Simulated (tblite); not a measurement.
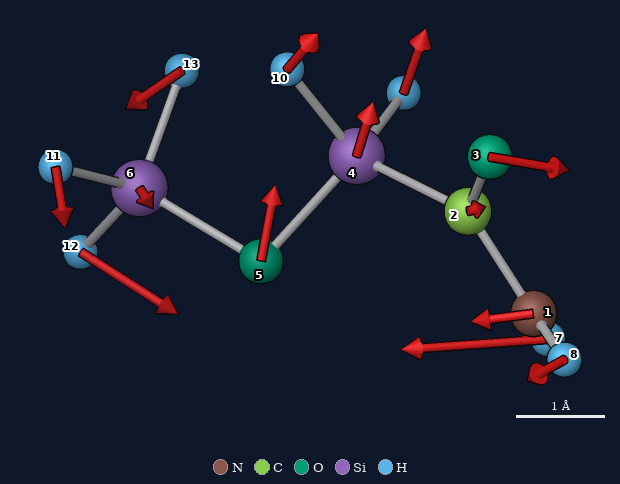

This is a relaxation of CH₇NO₂Si₂. The starting structure is drawn; red arrows show the displacements, at their true length. The two geometries are superimposed by the best rigid fit.

Style: ball-and-stick. Shown at a tilt.

Theory: GFN2-xTB geometry optimisation, gas phase in tblite. 

### Atoms of which element are displaced furthest, and by how much?

Hydrogen: up to 1.75 Å, against 1.09 Å for oxygen.

### Describe the change and its energy.

The energy falls by 31.5 kcal/mol in 135 geometry steps. The atom that moves furthest after the best rigid fit is an H atom (1.75 Å). By element the largest moves are H 1.75 Å, O 1.09 Å, N 0.75 Å, Si 0.73 Å, C 0.24 Å. Among the contacts that change: Si–Si 2.735 → 3.176 Å, O–Si 1.727 → 1.626 Å, C–Si 1.826 → 1.917 Å, O–Si 1.700 → 1.626 Å. Bond angles that change, for instance: Si–O–Si 105.9° → 155.2°, O–Si–H 112.2° → 103.5°, C–Si–O 112.6° → 105.1°. Among other motions, groups turn about C–Si by about 45°, C–N by about 30°.

The GFN2-xTB geometry optimisation behind this (13 atoms in its input) took 1.3 s of wall time on one thread of Arm Neoverse N1, with a peak memory of 0.18 GiB. The host was shared with other jobs, which can slow a run.
